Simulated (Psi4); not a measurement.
**AlH$_{2}$F: energy and gradient calculation**

AlH$_{2}$F, SMILES [H][Al]([H])[F], computed with PBE0/def2-SVP, RKS (Psi4 1.11).

The geometry comes from this level: GFN2-xTB.

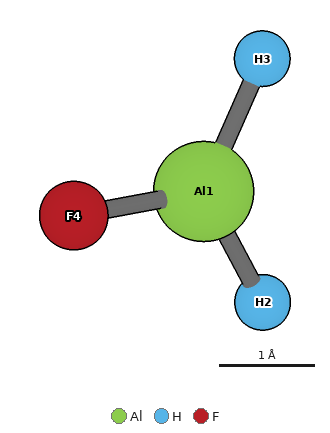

*The structure (ball-and-stick view, seen at a tilt; atoms are numbered from 1 in the order of the input). Sticks mark near contacts.*

Input file (run.py):
```python
import psi4

psi4.set_memory('1600 MB')
psi4.set_num_threads(1)
psi4.core.set_output_file('run.log', False)

m = psi4.geometry("""
Al     0.019600     0.032680     0.000940
H      1.546910    -0.017870     0.014080
H     -0.738990     1.358820    -0.019420
F     -0.827520    -1.373630     0.004400
symmetry c1
""")

psi4.set_options({
    'basis': 'def2-SVP',
    'reference': 'rks',
    'puream': True,
    'e_convergence': 1e-09,
    'd_convergence': 1e-08,
    'scf_type': 'pk',
    'dft_radial_points': 99,
    'dft_spherical_points': 590,
})

e_tot, wfn = psi4.gradient('PBE0', return_wfn=True)
psi4.oeprop(wfn, 'MULLIKEN_CHARGES', 'MAYER_INDICES', 'DIPOLE', title='PBE0')
print('gradient / Eh bohr^-1')
print(e_tot.np.round(6))
print(f'energy = {wfn.energy():.10f} Eh')
for k, v in sorted(psi4.core.scalar_variables().items()):
    print(f'{k:45s} {v:18.10f}')
```

Run on 1 thread of Intel Xeon (Granite Rapids), 64 GiB of memory available, shared host.

Run as:
```bash
python run.py
```

What the program printed:
```
gradient() will perform analytic gradient computation.

   => Loading Basis Set <=

    Name: DEF2-SVP
    Role: ORBITAL
    Keyword: BASIS

         ---------------------------------------------------------
                                   SCF
                              RKS Reference
                        1 Threads,   1525 MiB Core
         ---------------------------------------------------------

  ==> Geometry <==

    Molecular point group: c1
    Full point group: C1

    Geometry (in Angstrom), charge = 0, multiplicity = 1:

       Center              X                  Y                   Z               Mass
    ------------   -----------------  -----------------  -----------------  -----------------
         AL           0.319179146825     0.529883514044    -0.001217986404    26.981538530000
         H            1.846489146825     0.479333514044     0.011922013596     1.007825032230
         H           -0.439410853175     1.856023514044    -0.021577986404     1.007825032230
         F           -0.527940853175    -0.876426485956     0.002242013596    18.998403162730

  Running in c1 symmetry.

  Rotational constants: A =      4.69737  B =      0.49641  C =      0.44896 [cm^-1]
  Rotational constants: A = 140823.55218  B =  14882.00547  C =  13459.62020 [MHz]
  Nuclear repulsion =   50.398213572615205

  Charge       = 0
  Multiplicity = 1
  Electrons    = 24
  Nalpha       = 12
  Nbeta        = 12

  ==> Algorithm <==

  SCF Algorithm Type is PK.
  DIIS enabled.
  MOM disabled.
  Fractional occupation disabled.
  Guess Type is SAD.
  Energy threshold   = 1.00e-09
  Density threshold  = 1.00e-08
  Integral threshold = 1.00e-12

  ==> Primary Basis <==

  Basis Set: DEF2-SVP
    Blend: DEF2-SVP
    Number of shells: 20
    Number of basis functions: 42
    Number of Cartesian functions: 44
    Spherical Harmonics?: true
    Max angular momentum: 2

  ==> DFT Potential <==

   => LibXC <=

    Version 7.1.2

   => Composite Functional: PBE0 <=

    PBE0 Hyb-GGA Exchange-Correlation Functional

    Deriv               =              1
    GGA                 =           TRUE
    Meta                =          FALSE

    Exchange Hybrid     =           TRUE
    MP2 Hybrid          =          FALSE

   => Exchange Functionals <=

    0.7500   Perdew, Burke & Ernzerhof

   => Exact (HF) Exchange <=

    0.2500               HF

   => Correlation Functionals <=

    1.0000   Perdew, Burke & Ernzerhof

   => LibXC Density Thresholds  <==

    XC_HYB_GGA_XC_PBEH:  1.00E-15

   => Molecular Quadrature <=

    Radial Scheme          =       TREUTLER
    Pruning Scheme         =           NONE
    Nuclear Scheme         =       TREUTLER

    Blocking Scheme        =         OCTREE
    BS radius alpha        =              1
    Pruning alpha          =              1
    Radial Points          =             99
    Spherical Points       =            590
    Total Points           =         224581
    Total Blocks           =           1666
    Max Points             =            256
    Max Functions          =             42
    Weights Tolerance      =       1.00E-15

  ==> Integral Setup <==

  Using in-core PK algorithm.
   Calculation information:
      Number of atoms:                   4
      Number of AO shells:              20
      Number of primitives:             40
      Number of atomic orbitals:        44
      Number of basis functions:        42

      Integral cutoff                 1.00e-12
      Number of threads:                 1

  Performing in-core PK
  Using 816312 doubles for integral storage.
  We computed 21912 shell quartets total.
  Whereas there are 22155 unique shell quartets.

  ==> DiskJK: Disk-Based J/K Matrices <==

    J tasked:                  Yes
    K tasked:                  Yes
    wK tasked:                  No
    Memory [MiB]:              911
    Schwarz Cutoff:          1E-12

  Cached 100.0% of DFT collocation blocks in 0.227 [GiB].

  Minimum eigenvalue in the overlap matrix is 3.5269860925E-02.
  Reciprocal condition number of the overlap matrix is 9.9585927083E-03.
    Using symmetric orthogonalization.

  ==> Pre-Iterations <==

  SCF Guess: Superposition of Atomic Densities via on-the-fly atomic UHF (no occupation information).

   -------------------------
    Irrep   Nso     Nmo
   -------------------------
     A         42      42
   -------------------------
    Total      42      42
   -------------------------

  ==> Iterations <==

                        Total Energy        Delta E     RMS |[F,P]|

   @RKS iter SAD:  -342.57676790026937   -3.42577e+02   0.00000e+00
   @RKS iter   1:  -343.08141359767484   -5.04646e-01   1.03384e-02 ADIIS/DIIS
   @RKS iter   2:  -342.98746499211666    9.39486e-02   1.66818e-02 ADIIS/DIIS
   @RKS iter   3:  -343.14883152540443   -1.61367e-01   5.12186e-04 ADIIS/DIIS
   @RKS iter   4:  -343.14920085016001   -3.69325e-04   9.59889e-05 DIIS
   @RKS iter   5:  -343.14920695847655   -6.10832e-06   1.17607e-05 DIIS
   @RKS iter   6:  -343.14920704565560   -8.71790e-08   8.79762e-07 DIIS
   @RKS iter   7:  -343.14920704639070   -7.35099e-10   1.42870e-07 DIIS
   @RKS iter   8:  -343.14920704640917   -1.84741e-11   3.05609e-08 DIIS
   @RKS iter   9:  -343.14920704641014   -9.66338e-13   1.78655e-09 DIIS
  Energy and wave function converged.

  ==> Post-Iterations <==

   Electrons on quadrature grid:
      Ntotal   =   23.9999996239 ; deviation = -3.761e-07

    Orbital Energies [Eh]
    ---------------------

    Doubly Occupied:

       1A    -56.159649     2A    -24.731909     3A     -4.199117
       4A     -2.736088     5A     -2.730028     6A     -2.727072
       7A     -1.149762     8A     -0.479545     9A     -0.421463
      10A     -0.419669    11A     -0.395867    12A     -0.320834

    Virtual:

      13A     -0.043777    14A      0.021584    15A      0.062249
      16A      0.123771    17A      0.128250    18A      0.288132
      19A      0.321330    20A      0.371225    21A      0.404694
      22A      0.476837    23A      0.490914    24A      0.500731
      25A      0.671508    26A      0.837488    27A      0.884579
      28A      1.268015    29A      1.284897    30A      1.287004
      31A      1.534029    32A      1.595088    33A      1.597181
      34A      1.684125    35A      1.735752    36A      2.028812
      37A      2.194599    38A      3.107365    39A      3.112765
      40A      3.174619    41A      3.224965    42A      3.516097

    Final Occupation by Irrep:
              A
    DOCC [    12 ]
    NA   [    12 ]
    NB   [    12 ]

  @RKS Final Energy:  -343.14920704641014

   => Energetics <=

    Nuclear Repulsion Energy =             50.3982135726152052
    One-Electron Energy =                -578.1979615328550608
    Two-Electron Energy =                 207.1188958341136868
    DFT Exchange-Correlation Energy =     -22.4683549202839821
    Empirical Dispersion Energy =           0.0000000000000000
    VV10 Nonlocal Energy =                  0.0000000000000000
    Total Energy =                       -343.1492070464101403

Computation Completed

Properties will be evaluated at   0.000000,   0.000000,   0.000000 [a0]

Properties computed using the SCF density matrix

 Multipole Moments:

 ------------------------------------------------------------------------------------
     Multipole            Electronic (a.u.)      Nuclear  (a.u.)        Total (a.u.)
 ------------------------------------------------------------------------------------

 L = 1.  Multiply by 2.5417464519 to convert [e a0] to [Debye]
 Dipole X            :         -1.2906061            1.5211152            0.2305092
 Dipole Y            :         -2.1416211            2.5246823            0.3830612
 Dipole Z            :          0.0119466           -0.0100376            0.0019090
 Magnitude           :                                                    0.4470727

 ------------------------------------------------------------------------------------

	total time  =          3 seconds =       0.05 minutes

         ------------------------------------------------------------
                                   SCF GRAD
         ------------------------------------------------------------

  ==> Geometry <==

    Molecular point group: c1
    Full point group: C1

    Geometry (in Angstrom), charge = 0, multiplicity = 1:

       Center              X                  Y                   Z               Mass
    ------------   -----------------  -----------------  -----------------  -----------------
         AL           0.319179146825     0.529883514044    -0.001217986404    26.981538530000
         H            1.846489146825     0.479333514044     0.011922013596     1.007825032230
         H           -0.439410853175     1.856023514044    -0.021577986404     1.007825032230
         F           -0.527940853175    -0.876426485956     0.002242013596    18.998403162730

  Nuclear repulsion =   50.398213572615205

  ==> Basis Set <==

  Basis Set: DEF2-SVP
    Blend: DEF2-SVP
    Number of shells: 20
    Number of basis functions: 42
    Number of Cartesian functions: 44
    Spherical Harmonics?: true
    Max angular momentum: 2

  ==> DirectJKGrad: Integral-Direct SCF Gradients <==

    Gradient:                    1
    J tasked:                  Yes
    K tasked:                  Yes
    wK tasked:                  No
    Integrals threads:           1
    Schwarz Cutoff:          1E-12

  ==> DFT Potential <==

   => LibXC <=

    Version 7.1.2

   => Composite Functional: PBE0 <=

    PBE0 Hyb-GGA Exchange-Correlation Functional

    Deriv               =              1
    GGA                 =           TRUE
    Meta                =          FALSE

    Exchange Hybrid     =           TRUE
    MP2 Hybrid          =          FALSE

   => Exchange Functionals <=

    0.7500   Perdew, Burke & Ernzerhof

   => Exact (HF) Exchange <=

    0.2500               HF

   => Correlation Functionals <=

    1.0000   Perdew, Burke & Ernzerhof

   => LibXC Density Thresholds  <==

    XC_HYB_GGA_XC_PBEH:  1.00E-15

   => Molecular Quadrature <=

    Radial Scheme          =       TREUTLER
    Pruning Scheme         =           NONE
    Nuclear Scheme         =       TREUTLER

    Blocking Scheme        =         OCTREE
    BS radius alpha        =              1
    Pruning alpha          =              1
    Radial Points          =             99
    Spherical Points       =            590
    Total Points           =         224581
    Total Blocks           =           1666
    Max Points             =            256
    Max Functions          =             42
    Weights Tolerance      =       1.00E-15

  -Total Gradient:
     Atom            X                  Y                   Z
    ------   -----------------  -----------------  -----------------
       1       -0.002554286441    -0.004079597595     0.000126783817
       2       -0.016072306125     0.003468079594    -0.000220071842
       3        0.010627658990    -0.012668749647     0.000171807440
       4        0.007999753010     0.013281653703    -0.000078455607

	total time  =          0 seconds =       0.00 minutes

Properties will be evaluated at   0.000000,   0.000000,   0.000000 [a0]

Properties computed using the PBE0 density matrix

 Multipole Moments:

 ------------------------------------------------------------------------------------
     Multipole            Electronic (a.u.)      Nuclear  (a.u.)        Total (a.u.)
 ------------------------------------------------------------------------------------

 L = 1.  Multiply by 2.5417464519 to convert [e a0] to [Debye]
 Dipole X            :         -1.2906061            1.5211152            0.2305092
 Dipole Y            :         -2.1416211            2.5246823            0.3830612
 Dipole Z            :          0.0119466           -0.0100376            0.0019090
 Magnitude           :                                                    0.4470727

 ------------------------------------------------------------------------------------
  Mulliken Charges: (a.u.)
   Center  Symbol    Alpha    Beta     Spin     Total
       1    AL     6.10635  6.10635  0.00000  0.78730
       2     H     0.59524  0.59524  0.00000 -0.19048
       3     H     0.59524  0.59524  0.00000 -0.19047
       4     F     4.70317  4.70317  0.00000 -0.40634

   Total alpha = 12.00000, Total beta = 12.00000, Total charge = -0.00000

  Mayer Bond Indices:

  Irrep: 1 Size: 4 x 4

                 1                   2                   3                   4

    1     0.00000000000000     0.90094583416072     0.90093672865463     1.02894348077729
    2     0.90094583416072     0.00000000000000     0.01989925726836     0.00452378984962
    3     0.90093672865463     0.01989925726836     0.00000000000000     0.00451146135911
    4     1.02894348077729     0.00452378984962     0.00451146135911     0.00000000000000

  Atomic Valences:

 #  #
 Irrep: 1
      1:    2.830826043592642
      2:    0.925368881278706
      3:    0.925347447282103
      4:    1.037978731986025
```

Standard output:
```
gradient / Eh bohr^-1
[[-2.5540e-03 -4.0800e-03  1.2700e-04]
 [-1.6072e-02  3.4680e-03 -2.2000e-04]
 [ 1.0628e-02 -1.2669e-02  1.7200e-04]
 [ 8.0000e-03  1.3282e-02 -7.8000e-05]]
energy = -343.1492070464 Eh
CURRENT ENERGY                                   -343.1492070464
CURRENT REFERENCE ENERGY                         -343.1492070464
DD SOLVATION ENERGY                                 0.0000000000
DFT FUNCTIONAL TOTAL ENERGY                      -343.1492070464
DFT TOTAL ENERGY                                 -343.1492070464
DFT VV10 ENERGY                                     0.0000000000
DFT XC ENERGY                                     -22.4683549203
GRID ELECTRONS ALPHA                               11.9999998120
GRID ELECTRONS BETA                                11.9999998120
GRID ELECTRONS TOTAL                               23.9999996239
NUCLEAR REPULSION ENERGY                           50.3982135726
ONE-ELECTRON ENERGY                              -578.1979615329
PCM POLARIZATION ENERGY                             0.0000000000
PE ENERGY                                           0.0000000000
SCF ITERATION ENERGY                             -343.1492070464
SCF ITERATIONS                                      9.0000000000
SCF TOTAL ENERGY                                 -343.1492070464
TWO-ELECTRON ENERGY                               207.1188958341
XC GRID RADIAL POINTS                              99.0000000000
XC GRID SPHERICAL POINTS                          590.0000000000
XC GRID TOTAL POINTS                           224581.0000000000
```

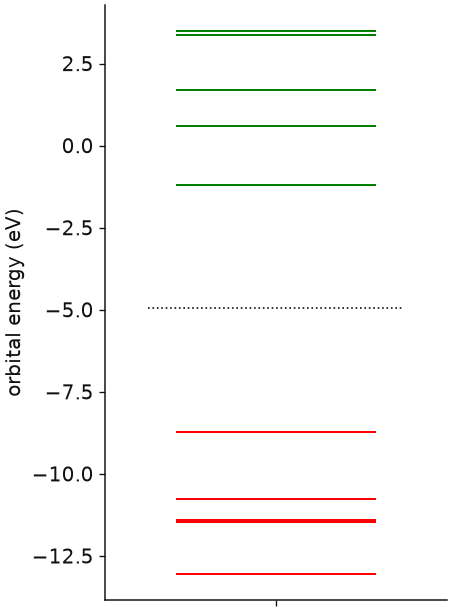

*Orbital energies near the frontier; the dotted line parts filled from empty levels, and levels within 0.02 eV of each other stand side by side.*

Highest filled −8.73 eV, lowest empty −1.19 eV, 7.54 eV apart.

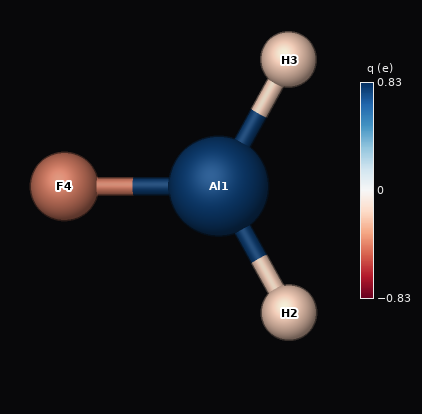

*Mulliken charges, as the colour of each atom (ball-and-stick view, seen on its broad side; atoms are numbered from 1 in the order of the input).*

By element: Al +0.79, H −0.19 and F −0.41 e.

Results in brief:

- outcome: converged
- total energy: −343.149207 hartree
- basis functions: 42
- largest force: 0.850 eV/Å
- HOMO: −8.73 eV
- LUMO: −1.19 eV
- dipole moment: 1.14 D
- wall time: 4.5 s
- peak memory: 0.45 GiB
